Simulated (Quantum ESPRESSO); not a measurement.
# Thickness dependence of antimonene, part 4 of 6

Wanted: polarisability and band edges of antimonene, layer by layer.

Quantum ESPRESSO 7.5; plane-wave DFT, PBE, GBRV ultrasoft pseudopotentials.

So far. Step 7 (Electrostatic potential, 1 layer): The slope in the vacuum is 0.100 eV/Å for an applied 0.10 V/Å, as it should be. Step 8 (Band structure, 1 layer: no field): Along this path the valence top lies at Γ and the conduction bottom between Γ and M.

## 10. Variable-cell relaxation, 2 layers

Level of this step: plane-wave DFT, PBE-D3(BJ), GBRV ultrasoft pseudopotentials (Quantum ESPRESSO 7.5).

System of this step: antimonene, 2 layers, AB stacking. The cell holds 4 atoms: 4 Sb. Cell: a = 4.120 Å, b = 4.120 Å, c = 23.600 Å, α = 90.0°, β = 90.0°, γ = 120.0°. It derives from Sb. Vacuum lies along c.

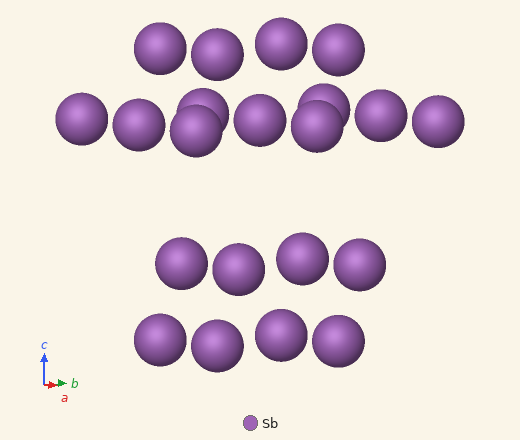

The cell of this step (antimony purple). 2×2×1 cells are drawn. Some periodic images of atoms are drawn too.

Contents of n2.relax.in:

```
&control
  prefix = 'n2.relax'
  outdir = './out'
  pseudo_dir = './pseudo'
  nstep = 50
  forc_conv_thr = 0.0004
  calculation = 'vc-relax'
  etot_conv_thr = 1e-06
/
&system
  ibrav = 0
  nat = 4
  ntyp = 1
  ecutwfc = 50
  ecutrho = 250
  vdw_corr = 'grimme-d3'
  dftd3_version = 4
  occupations = 'smearing'
  smearing = 'fd'
  degauss = 0.004
/
&electrons
  conv_thr = 1e-09
  mixing_beta = 0.4
  electron_maxstep = 120
  mixing_mode = 'plain'
/
&ions
/
&cell
  cell_dofree = '2Dxy'
  press_conv_thr = 0.3
/
ATOMIC_SPECIES
  Sb  121.7600  sb_pbe_v1.4.uspp.F.UPF
CELL_PARAMETERS angstrom
  4.12000000000000 0.00000000000000 0.00000000000000
  -2.06000000000000 3.56802466359189 0.00000000000000
  0.00000000000000 0.00000000000000 23.60000000000000
ATOMIC_POSITIONS crystal
  Sb  0.666666666667 0.333333333333 0.360169491525
  Sb  0.333333333333 0.666666666667 0.430084745763
  Sb  0.000000000000 0.000000000000 0.569915254237
  Sb  0.666666666667 0.333333333333 0.639830508475
K_POINTS automatic
  6 6 1 0 0 0
```

Launch:

```bash
OMP_NUM_THREADS=1 mpirun -n 4 pw.x -nk 2 -in n2.relax.in > n2.relax.out
```

Output:

```text
[banner, memory and clock lines left out]
Program PWSCF v.7.5 starts

          URL

     Message from routine setup:
     using ibrav=0 with symmetry is DISCOURAGED, use correct ibrav instead

     bravais-lattice index     =            0
     lattice parameter (alat)  =       7.7857  a.u.
     unit-cell volume          =    2341.1739 (a.u.)^3
     number of atoms/cell      =            4
     number of atomic types    =            1
     number of electrons       =        60.00
     number of Kohn-Sham states=           36
     kinetic-energy cutoff     =      50.0000  Ry
     charge density cutoff     =     250.0000  Ry
     scf convergence threshold =      1.0E-09
     mixing beta               =       0.4000
     number of iterations used =            8  plain     mixing
     energy convergence thresh.=      1.0E-06
     force convergence thresh. =      4.0E-04
     press convergence thresh. =      3.0E-01
     Exchange-correlation=  SLA  PW   PBX  PBC
                           (   1   4   3   4   0   0   0)
     nstep                     =           50

     celldm(1)=   7.785672  celldm(2)=   0.000000  celldm(3)=   0.000000
     celldm(4)=   0.000000  celldm(5)=   0.000000  celldm(6)=   0.000000

     crystal axes: (cart. coord. in units of alat)
               a(1) = (   1.000000   0.000000   0.000000 )
               a(2) = (  -0.500000   0.866025   0.000000 )
               a(3) = (   0.000000   0.000000   5.728155 )

     reciprocal axes: (cart. coord. in units 2 pi/alat)
               b(1) = (  1.000000  0.577350 -0.000000 )
               b(2) = (  0.000000  1.154701  0.000000 )
               b(3) = (  0.000000 -0.000000  0.174576 )

     PseudoPot. # 1 for Sb read from file:
     ./pseudo/sb_pbe_v1.4.uspp.F.UPF
     Pseudo is Ultrasoft + core correction, Zval = 15.0
     Generated by new atomic code, or converted to UPF format
     Using radial grid of  891 points,  6 beta functions with:
                l(1) =   0
                l(2) =   0
                l(3) =   1
                l(4) =   1
                l(5) =   2
                l(6) =   2
     Q(r) pseudized with  8 coefficients,  rinner =    1.350   1.350   1.350
                                                       1.350   1.350

     atomic species   valence    mass     pseudopotential
     Sb               15.00   121.76000     Sb( 1.00)

     12 Sym. Ops., with inversion, found ( 6 have fractional translation)

   Cartesian axes

     site n.     atom                  positions (alat units)
         1        Sb     tau(   1) = (   0.5000000   0.2886751   2.0631068  )
         2        Sb     tau(   2) = (  -0.0000000   0.5773503   2.4635922  )
         3        Sb     tau(   3) = (   0.0000000   0.0000000   3.2645631  )
         4        Sb     tau(   4) = (   0.5000000   0.2886751   3.6650485  )

     DFT-D3 Dispersion Correction (3-body terms):
       Reference C6 values for interpolation:

         atom   Coordination number   C6
         Sb         0.000           985.88
         Sb         0.975           946.94
         Sb         1.952           896.11
         Sb         2.932           834.76

       Values used:

         atom   Coordination number  R0_AB[au]  C6      C8
         Sb         3.114            3.794    835.06  89613.45
         Sb         3.293            3.794    834.83  89588.70
         Sb         3.293            3.794    834.83  89588.70
         Sb         3.114            3.794    835.06  89613.45

         Molecular C6 ( Ry / a.u.^6 ) =     13359.19

     number of k points=     7  Fermi-Dirac smearing, width (Ry)=  0.0040
                       cart. coord. in units 2pi/alat
        k(    1) = (   0.0000000   0.0000000   0.0000000), wk =   0.0555556
        k(    2) = (   0.0000000   0.1924501   0.0000000), wk =   0.3333333
        k(    3) = (   0.0000000   0.3849002   0.0000000), wk =   0.3333333
        k(    4) = (   0.0000000  -0.5773503   0.0000000), wk =   0.1666667
        k(    5) = (   0.1666667   0.2886751   0.0000000), wk =   0.3333333
        k(    6) = (   0.1666667   0.4811252   0.0000000), wk =   0.6666667
        k(    7) = (   0.3333333   0.5773503   0.0000000), wk =   0.1111111

     Dense  grid:   156327 G-vectors     FFT dimensions: (  45,  45, 225)

     Smooth grid:   112191 G-vectors     FFT dimensions: (  36,  36, 216)

     Check: negative core charge=   -0.000004

     Initial potential from superposition of free atoms

     starting charge      55.9999, renormalised to      60.0000

     negative rho (up, down):  3.399E-04 0.000E+00
     Starting wfcs are   36 randomized atomic wfcs

     per-process dynamical memory:    72.9 Mb

     Self-consistent Calculation

     iteration #  1     ecut=    50.00 Ry     beta= 0.40
     Davidson diagonalization with overlap
     ethr =  1.00E-02,  avg # of iterations =  5.9

     negative rho (up, down):  1.382E-05 0.000E+00

     total energy              =    -739.32726294 Ry
     estimated scf accuracy    <       4.37108625 Ry

     iteration #  2     ecut=    50.00 Ry     beta= 0.40
     Davidson diagonalization with overlap
     ethr =  7.29E-03,  avg # of iterations =  2.0

     negative rho (up, down):  1.542E-06 0.000E+00

     total energy              =    -739.70554948 Ry
     estimated scf accuracy    <       0.49699116 Ry

     iteration #  3     ecut=    50.00 Ry     beta= 0.40
     Davidson diagonalization with overlap
     ethr =  8.28E-04,  avg # of iterations =  2.9

     negative rho (up, down):  6.124E-06 0.000E+00

     total energy              =    -739.68775344 Ry
     estimated scf accuracy    <       1.78227462 Ry

     iteration #  4     ecut=    50.00 Ry     beta= 0.40
     Davidson diagonalization with overlap
     ethr =  8.28E-04,  avg # of iterations =  3.0

     negative rho (up, down):  1.741E-05 0.000E+00

     total energy              =    -739.87085459 Ry
     estimated scf accuracy    <       0.01275288 Ry

     iteration #  5     ecut=    50.00 Ry     beta= 0.40
     Davidson diagonalization with overlap
     ethr =  2.13E-05,  avg # of iterations =  3.6

     negative rho (up, down):  5.354E-05 0.000E+00

     total energy              =    -739.87152459 Ry
     estimated scf accuracy    <       0.00163718 Ry

     iteration #  6     ecut=    50.00 Ry     beta= 0.40
     Davidson diagonalization with overlap
     ethr =  2.73E-06,  avg # of iterations =  2.3

     negative rho (up, down):  7.412E-05 0.000E+00

     total energy              =    -739.87162216 Ry
     estimated scf accuracy    <       0.00019393 Ry

     iteration #  7     ecut=    50.00 Ry     beta= 0.40
[...]
new unit-cell volume =   2272.53901 a.u.^3 (   336.75554 Ang^3 )
     density =      2.40159 g/cm^3

CELL_PARAMETERS (angstrom)
   4.059158928  -0.000000000   0.000000000
  -2.029579464   3.515334750   0.000000000
   0.000000000   0.000000000  23.600000000

ATOMIC_POSITIONS (crystal)
Sb               0.6666666667        0.3333333333        0.3766955174
Sb               0.3333333333        0.6666666667        0.4481897245
Sb               0.0000000000        0.0000000000        0.5518102755
Sb               0.6666666667        0.3333333333        0.6233044826

     XML data file
     NEW-OLD atomic charge density approx. for the potential
     New effective cutoffs (rho, wfc):  257.06   51.49

     Check: negative core charge=   -0.000004

     negative rho (up, down):  5.550E-04 0.000E+00

     per-process dynamical memory:    72.9 Mb

     Self-consistent Calculation

     iteration #  1     ecut=    50.00 Ry     beta= 0.40
     Davidson diagonalization with overlap
     ethr =  1.00E-06,  avg # of iterations = 11.1

     negative rho (up, down):  2.933E-04 0.000E+00

     total energy              =    -739.71661908 Ry
     estimated scf accuracy    <       0.33550192 Ry

     iteration #  2     ecut=    50.00 Ry     beta= 0.40
     Davidson diagonalization with overlap
     ethr =  5.59E-04,  avg # of iterations =  6.6

     negative rho (up, down):  2.537E-04 0.000E+00

     total energy              =    -739.69565791 Ry
     estimated scf accuracy    <       1.79946894 Ry

     iteration #  3     ecut=    50.00 Ry     beta= 0.40
     Davidson diagonalization with overlap
     ethr =  5.59E-04,  avg # of iterations =  4.9

     negative rho (up, down):  1.684E-04 0.000E+00

     total energy              =    -739.87765068 Ry
     estimated scf accuracy    <       0.00095092 Ry

     iteration #  4     ecut=    50.00 Ry     beta= 0.40
     Davidson diagonalization with overlap
     ethr =  1.58E-06,  avg # of iterations =  6.3

     negative rho (up, down):  1.003E-04 0.000E+00

     total energy              =    -739.87794212 Ry
     estimated scf accuracy    <       0.00037270 Ry

     iteration #  5     ecut=    50.00 Ry     beta= 0.40
     Davidson diagonalization with overlap
     ethr =  6.21E-07,  avg # of iterations =  3.3

     negative rho (up, down):  1.082E-04 0.000E+00

     total energy              =    -739.87799143 Ry
     estimated scf accuracy    <       0.00002544 Ry

     iteration #  6     ecut=    50.00 Ry     beta= 0.40
     Davidson diagonalization with overlap
     ethr =  4.24E-08,  avg # of iterations =  2.0

     negative rho (up, down):  1.218E-04 0.000E+00

     total energy              =    -739.87799525 Ry
     estimated scf accuracy    <       0.00000294 Ry

     iteration #  7     ecut=    50.00 Ry     beta= 0.40
     Davidson diagonalization with overlap
     ethr =  4.89E-09,  avg # of iterations =  2.1

     negative rho (up, down):  1.261E-04 0.000E+00

     total energy              =    -739.87799537 Ry
     estimated scf accuracy    <       0.00000100 Ry

     iteration #  8     ecut=    50.00 Ry     beta= 0.40
     Davidson diagonalization with overlap
     ethr =  1.67E-09,  avg # of iterations =  2.3

     negative rho (up, down):  1.274E-04 0.000E+00

     total energy              =    -739.87799558 Ry
     estimated scf accuracy    <       0.00000015 Ry

     iteration #  9     ecut=    50.00 Ry     beta= 0.40
     Davidson diagonalization with overlap
     ethr =  2.54E-10,  avg # of iterations =  1.3

     negative rho (up, down):  1.289E-04 0.000E+00

     total energy              =    -739.87799561 Ry
     estimated scf accuracy    <       0.00000002 Ry

     iteration # 10     ecut=    50.00 Ry     beta= 0.40
     Davidson diagonalization with overlap
     ethr =  3.24E-11,  avg # of iterations =  3.9

     negative rho (up, down):  1.303E-04 0.000E+00

     total energy              =    -739.87799562 Ry
     estimated scf accuracy    <          5.4E-09 Ry

     iteration # 11     ecut=    50.00 Ry     beta= 0.40
     Davidson diagonalization with overlap
     ethr =  9.03E-12,  avg # of iterations =  1.9

     negative rho (up, down):  1.312E-04 0.000E+00

     total energy              =    -739.87799562 Ry
     estimated scf accuracy    <          8.1E-10 Ry

     iteration # 12     ecut=    50.00 Ry     beta= 0.40
     Davidson diagonalization with overlap
     ethr =  1.35E-12,  avg # of iterations =  2.7

     negative rho (up, down):  1.328E-04 0.000E+00

     End of self-consistent calculation

          k = 0.0000 0.0000 0.0000 ( 14051 PWs)   bands (ev):

   -28.2486 -28.2486 -28.2199 -28.2199 -28.1748 -28.1748 -28.1642 -28.1642
   -28.1610 -28.1493 -28.0164 -28.0164 -28.0160 -28.0160 -27.9952 -27.9941
   -27.9595 -27.9595 -27.9475 -27.9475 -11.3843 -10.7389  -7.1750  -5.2127
    -1.1173   0.3325   0.3325   0.6147   0.6147   0.9540   2.1241   2.7187
     2.7187   3.5742   3.6492   3.6492

          k = 0.0000 0.1953 0.0000 ( 13955 PWs)   bands (ev):

   -28.2466 -28.2350 -28.2179 -28.2100 -28.1745 -28.1689 -28.1640 -28.1592
   -28.1563 -28.1453 -28.0195 -28.0184 -28.0181 -28.0167 -27.9961 -27.9956
   -27.9727 -27.9630 -27.9603 -27.9482 -11.0734 -10.4389  -7.0234  -5.3705
    -1.7540  -1.2839  -0.7422  -0.3858   0.1864   0.7604   2.2435   2.6938
     3.0763   3.9545   4.1704   4.3645

          k = 0.0000 0.3907 0.0000 ( 13995 PWs)   bands (ev):

   -28.2427 -28.2140 -28.2028 -28.1884 -28.1728 -28.1637 -28.1561 -28.1489
   -28.1437 -28.1348 -28.0250 -28.0246 -28.0242 -28.0232 -28.0030 -28.0020
   -27.9968 -27.9943 -27.9619 -27.9497 -10.1794  -9.6115  -7.0469  -6.2667
    -3.5220  -2.0724  -1.4049  -1.2057  -0.5149  -0.1169   1.3511   2.6683
     3.0596   3.3040   4.3522   4.6910

          k =-0.0000-0.5860 0.0000 ( 14032 PWs)   bands (ev):

   -28.2408 -28.2120 -28.1887 -28.1739 -28.1692 -28.1591 -28.1487 -28.1437
   -28.1333 -28.1301 -28.0371 -28.0351 -28.0280 -28.0279 -28.0145 -28.0145
   -27.9983 -27.9977 -27.9628 -27.9504  -9.1050  -9.0397  -7.8114  -7.1137
    -3.6383  -2.5266  -1.8021  -1.5103  -0.7938  -0.4331   1.7240   1.7243
     2.9376   3.1115   4.2581   4.7533

          k = 0.1692 0.2930 0.0000 ( 13987 PWs)   bands (ev):

   -28.2390 -28.2288 -28.1978 -28.1973 -28.1710 -28.1666 -28.1577 -28.1562
   -28.1464 -28.1378 -28.0239 -28.0235 -28.0207 -28.0196 -27.9981 -27.9978
   -27.9920 -27.9910 -27.9579 -27.9531 -10.4672  -9.8664  -6.9078  -5.9481
    -2.9305  -2.0029  -1.6801  -1.3593  -0.6407   0.4929   1.8329   3.0103
     3.0700   3.6164   4.6026   5.0607

          k = 0.1692 0.4883 0.0000 ( 13956 PWs)   bands (ev):

   -28.2352 -28.2211 -28.1851 -28.1698 -28.1675 -28.1571 -28.1534 -28.1454
   -28.1363 -28.1328 -28.0343 -28.0325 -28.0264 -28.0259 -28.0137 -28.0136
   -28.0000 -27.9994 -27.9614 -27.9551  -9.3619  -8.9362  -7.4940  -7.0529
    -3.5583  -2.6824  -2.2890  -1.6775  -1.3021  -0.2924   1.7192   2.2714
     2.9842   3.9467   4.6235   4.7071

          k = 0.3383 0.5860 0.0000 ( 13971 PWs)   bands (ev):

   -28.2267 -28.2267 -28.1784 -28.1616 -28.1569 -28.1564 -28.1564 -28.1386
   -28.1386 -28.1284 -28.0412 -28.0412 -28.0249 -28.0249 -28.0185 -28.0185
   -28.0017 -28.0014 -27.9607 -27.9607  -8.2673  -8.2673  -8.1026  -8.0021
    -3.5131  -3.5131  -2.2448  -1.5997  -1.5997  -1.0696   1.9265   1.9265
     2.8228   4.5178   4.5178   5.4412

     the Fermi energy is     1.1071 ev

!    total energy              =    -739.87799562 Ry
     estimated scf accuracy    <          1.6E-11 Ry
     smearing contrib. (-TS)   =      -0.00014826 Ry
     internal energy E=F+TS    =    -739.87784735 Ry

     The total energy is F=E-TS. E is the sum of the following terms:
     one-electron contribution =   -3262.72583863 Ry
     hartree contribution      =    1644.97499259 Ry
     xc contribution           =    -176.17568259 Ry
     ewald contribution        =    1054.14936485 Ry
     DFT-D3 Dispersion         =      -0.10068357 Ry

     convergence has been achieved in  12 iterations

     negative rho (up, down):  1.328E-04 0.000E+00

     Forces
```

Run time: 8.1 min. Hardware: 4 MPI ranks of Arm Neoverse V2, shared host; peak memory 0.92 GiB.

The steps of the relaxation:

```csv
step,energy less that of the first step (eV),largest force (eV/Å),volume (Å³)
1,0.0000,0.2383,346.93
2,-0.0027,0.1762,346.59
3,-0.0048,0.1197,346.20
4,-0.0068,0.1162,345.59
5,-0.0086,0.1844,344.77
6,-0.0110,0.2339,343.74
7,-0.0143,0.2587,342.66
8,-0.0193,0.2672,341.25
9,-0.0265,0.2512,339.48
10,-0.0355,0.2013,337.27
11,-0.0453,0.0927,334.75
12,-0.0538,0.1489,334.02
13,-0.0656,0.2665,334.26
14,-0.0864,0.4312,336.76
15,-0.1173,0.5662,343.93
16,-0.1518,0.5623,353.87
17,-0.1799,0.4303,361.05
18,-0.1995,0.1031,363.08
19,-0.2025,0.0005,361.04
20,-0.2026,0.0014,360.37
21,-0.2026,0.0001,360.34
22,-0.2078,0.0009,360.34
```

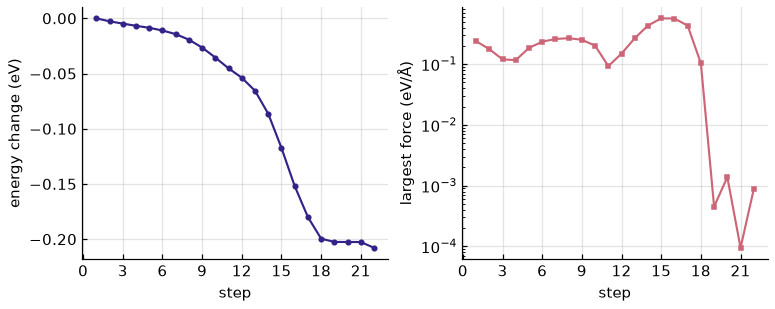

Energy and largest force along the relaxation.

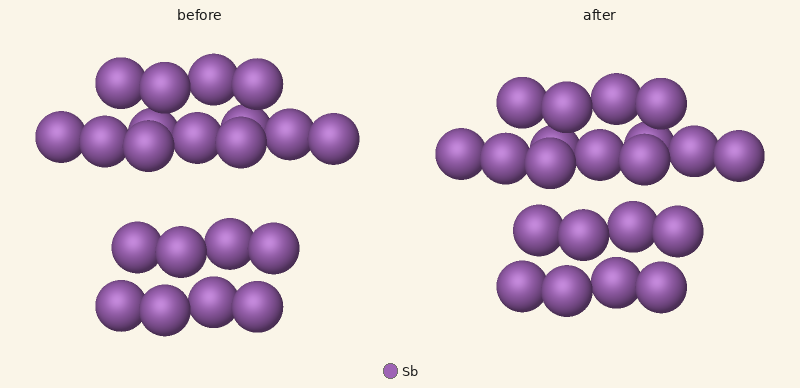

The structure before and after the relaxation, drawn at the same scale.

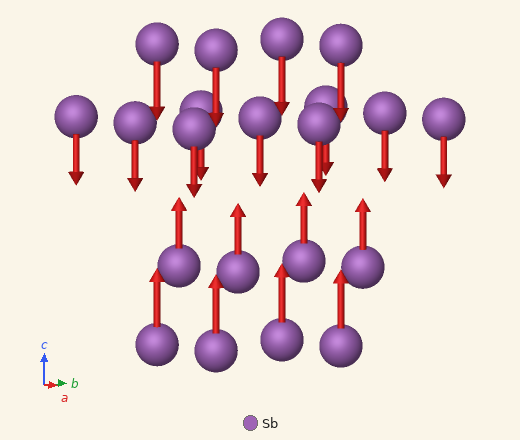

Displacements in the relaxation, exaggerated, measured against the changing cell; the longest in the cell stands for 0.58 Å. 2×2×1 cells are drawn. Some periodic images of atoms are drawn too.

```csv
cell as run,before,after,change
a (Å),4.120,4.199,+1.9 %
b (Å),4.120,4.199,+1.9 %
```

The atoms that moved most (Å, along periodic axes as changes of fractional coordinates times the final cell, across vacuum about the mean position):

```csv
atom,dx,dy,dz,length
Sb4,0.000,0.000,-0.577,0.577
Sb1,0.000,0.000,0.577,0.577
Sb2,0.000,0.000,0.504,0.504
Sb3,0.000,0.000,-0.504,0.504
```

 The last row is no step: it is a fresh SCF in the final cell with a new plane-wave basis, -5 meV from the row before.

This step gave:

```
free energy             : -10066.6744 eV
energy at zero smearing : -10066.6740 eV
Fermi energy            : 0.7107 eV
```

(Continued in part 5 of 6.)

[Logs are printed without paths, hosts, clocks, repeated set-up lines and the standing remarks that a program may print on its own settings, such as how far it seeks lower states.]

[Hosts, paths, dates, database ids (printed as entryN), source tags and the programs' standing remarks are cut or masked in the printed files.]

[Maps of the electrostatic potential energy from the unnamed code leave out the sawtooth potential of an applied field or a dipole correction, so their vacuum need not be flat; planar profiles and work functions include it.]
